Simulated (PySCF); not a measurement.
**Spin–spin coupling calculation, with input and output: C2H8FGaS**

The run: spin–spin coupling calculation of C2H8FGaS, SMILES C[S@@+]([GaH3-])CF. Method and program: PW91/pcseg-1 indirect spin-spin coupling, non-relativistic, gas phase (PySCF 2.14.0).

The geometry comes from this level: GFN2-xTB. It belongs to a series of runs on one base structure; here: PW91/pcseg-1; grid level 3; aux def2-universal-jkfit. Figures and captions count atoms from 1; the log counts them from 0 in places.

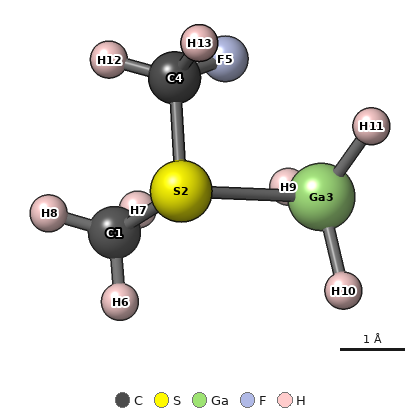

**Figure 1.** The input geometry (ball-and-stick view, seen at a tilt; atoms are numbered from 1 in the order of the input). Sticks mark near contacts.

**Key numbers**

| quantity | value |
| --- | --- |
| outcome | converged |
| total energy | −2503.694577 hartree |
| HOMO | −6.12 eV |
| LUMO | −1.12 eV |
| dipole moment | 5.23 D |
| hardware | 1 CPU thread, shared host |
| wall time | 50 s |
| peak memory | 0.5 GiB |

**Remarks**

Settings chosen away from the usual ones: PW91/pcseg-1; grid level 3; aux def2-universal-jkfit. Spin–orbit coupling is left out, which matters for the heavy atoms.

**Input**
```
{"job": {"kind": "j", "xc": "PW91", "basis": "pcseg-1", "grid": 3, "scf": {"aux": "def2-universal-jkfit"}}, "charge": 0, "multiplicity": 1}
C     -0.850994    -1.499116     0.147399
S     -0.362015    -0.029388     1.093547
Ga     1.908748     0.263071    -0.050814
C     -1.032380     1.267024     0.021255
F     -0.223477     1.416244    -1.074322
H     -0.390575    -2.349682     0.643730
H     -0.478278    -1.425020    -0.873383
H     -1.932681    -1.593230     0.173438
H      1.633915    -0.369441    -1.436226
H      2.682879    -0.664976     0.928601
H      2.099560     1.778965     0.156676
H     -2.033125     0.999531    -0.326361
H     -1.025967     2.206505     0.578733
```

The first line tells a small driver script what to run in PySCF; the rest is the geometry in Å.

Command:
```bash
OMP_NUM_THREADS=1 python <driver script> task.json out
```

**The program's output**
```
final grid: 160752 points
cycle   1  E = -2503.6394541985  dE = -2.718e-01  |g| = 4.872e-01  |ddm| = 3.503e+00
cycle   2  E = -2503.5596201389  dE =  7.983e-02  |g| = 8.347e-01  |ddm| = 1.255e+00
cycle   3  E = -2503.6901859967  dE = -1.306e-01  |g| = 1.429e-01  |ddm| = 7.701e-01
cycle   4  E = -2503.6943550972  dE = -4.169e-03  |g| = 2.926e-02  |ddm| = 1.669e-01
cycle   5  E = -2503.6945329079  dE = -1.778e-04  |g| = 1.242e-02  |ddm| = 4.116e-02
cycle   6  E = -2503.6945748026  dE = -4.189e-05  |g| = 2.722e-03  |ddm| = 1.735e-02
cycle   7  E = -2503.6945770062  dE = -2.204e-06  |g| = 7.047e-04  |ddm| = 4.650e-03
cycle   8  E = -2503.6945771575  dE = -1.513e-07  |g| = 1.836e-04  |ddm| = 1.181e-03
cycle   9  E = -2503.6945771661  dE = -8.625e-09  |g| = 5.490e-05  |ddm| = 2.678e-04
cycle  10  E = -2503.6945771670  dE = -8.899e-10  |g| = 1.462e-05  |ddm| = 1.010e-04
converged SCF energy = -2503.6945771670

Indirect spin-spin couplings (Hz)
  i      j    bonds     total        FC       PSO       DSO        SD
  0 C    1 S    1    -10.549   -11.716     1.120     0.048         -
  0 C    3 C    2     -0.797    -0.786    -0.048     0.037         -
  0 C    4 F    3     -1.795    -1.874     0.068     0.053    -0.042
  0 C    5 H    1    142.206   140.967     0.430     0.810         -
  0 C    6 H    1    147.762   146.571     0.299     0.892         -
  0 C    7 H    1    140.127   138.843     0.484     0.800         -
  0 C    8 H    3      7.287     7.055    -0.077     0.309         -
  0 C    9 H    3     -0.433    -0.391     0.009    -0.052         -
  0 C   10 H    3      3.851     4.308     0.089    -0.547         -
  0 C   11 H    3      4.151     3.944    -0.021     0.229         -
  0 C   12 H    3      6.148     6.366     0.222    -0.440         -
  1 S    3 C    1    -15.020   -13.476    -1.607     0.063         -
  1 S    4 F    2     19.252     5.617     5.836     0.028     7.772
  1 S    5 H    2      4.797     4.318     0.474     0.005         -
  1 S    6 H    2     -0.498    -0.498    -0.003     0.004         -
  1 S    7 H    2     -0.013    -0.026     0.027    -0.014         -
  1 S    8 H    2     -0.544    -0.447    -0.041    -0.056         -
  1 S    9 H    2      7.576     7.570     0.013    -0.007         -
  1 S   10 H    2      1.601     1.632     0.007    -0.038         -
  1 S   11 H    2     -0.424     0.004    -0.422    -0.006         -
  1 S   12 H    2      6.792     7.172    -0.389     0.010         -
  3 C    4 F    1   -246.329  -267.790     6.891     1.075    13.495
  3 C    5 H    3      8.548     8.794     0.152    -0.398         -
  3 C    6 H    3      3.252     3.154    -0.108     0.206         -
  3 C    7 H    3      0.967     0.910    -0.079     0.136         -
  3 C    8 H    3      0.110     0.128     0.104    -0.122         -
  3 C    9 H    3      0.418     0.905     0.091    -0.578         -
  3 C   10 H    3      2.295     2.148    -0.010     0.157         -
  3 C   11 H    1    165.047   164.272    -0.443     1.217         -
  3 C   12 H    1    166.574   165.774    -0.409     1.210         -
  4 F    6 H    4      4.250     3.259    -0.306     1.392    -0.095
  4 F    7 H    4      3.291     2.788     1.198    -0.447    -0.247
  4 F    8 H    4     42.523    41.779    -1.392     1.896     0.240
  4 F    9 H    4     55.361    58.409     0.200    -3.201    -0.047
  4 F   10 H    4     31.519    30.907    -1.278     1.600     0.290
  4 F   11 H    2     55.411    51.636     7.060    -0.463    -2.821
  4 F   12 H    2     44.725    41.472     6.463    -0.427    -2.784
  5 H    6 H    2    -10.610   -10.720     2.061    -1.951         -
  5 H    7 H    2    -10.102    -9.973     2.202    -2.330         -
  5 H    8 H    4      0.324    -0.139     0.062     0.401         -
  5 H    9 H    4      0.736     0.139    -0.274     0.871         -
  5 H   10 H    4     -1.700     0.122     0.432    -2.253         -
  5 H   11 H    4     -0.873    -0.405     0.858    -1.326         -
  5 H   12 H    4      1.385     2.298     1.049    -1.963         -
  6 H    7 H    2     -6.806    -6.736     2.130    -2.200         -
  6 H    8 H    4      1.808    -0.571    -1.296     3.676         -
  6 H    9 H    4     -0.607    -0.012     0.006    -0.601         -
  6 H   10 H    4     -1.820     0.075     0.229    -2.125         -
  6 H   11 H    4      0.190    -0.305    -0.240     0.735         -
  6 H   12 H    4     -1.145    -0.525     0.989    -1.609         -
  7 H    8 H    4      0.500     0.432     0.555    -0.487         -
  7 H    9 H    4     -1.063    -0.389     0.617    -1.292         -
  7 H   10 H    4      1.738     2.967     0.632    -1.861         -
  7 H   11 H    4      0.880     0.053    -0.928     1.754         -
  7 H   12 H    4     -0.818    -0.338     0.720    -1.200         -
  8 H    9 H    2     14.359    18.560     0.305    -4.506         -
  8 H   10 H    2      9.613    15.135     0.348    -5.871         -
  8 H   12 H    4     -1.100    -0.196     0.780    -1.684         -
  9 H   10 H    2      8.858    13.400     0.350    -4.893         -
  9 H   11 H    4     -0.857     0.613     0.662    -2.133         -
  9 H   12 H    4     -1.724    -0.248     0.408    -1.884         -
 10 H   11 H    4     -0.926    -0.447     0.906    -1.385         -
 10 H   12 H    4      1.061    -0.003    -0.282     1.346         -
 11 H   12 H    2     -5.273    -5.226     1.866    -1.913         -
```

Hardware used: one thread of Intel Xeon at 2.5 GHz. The machine was shared with other jobs.
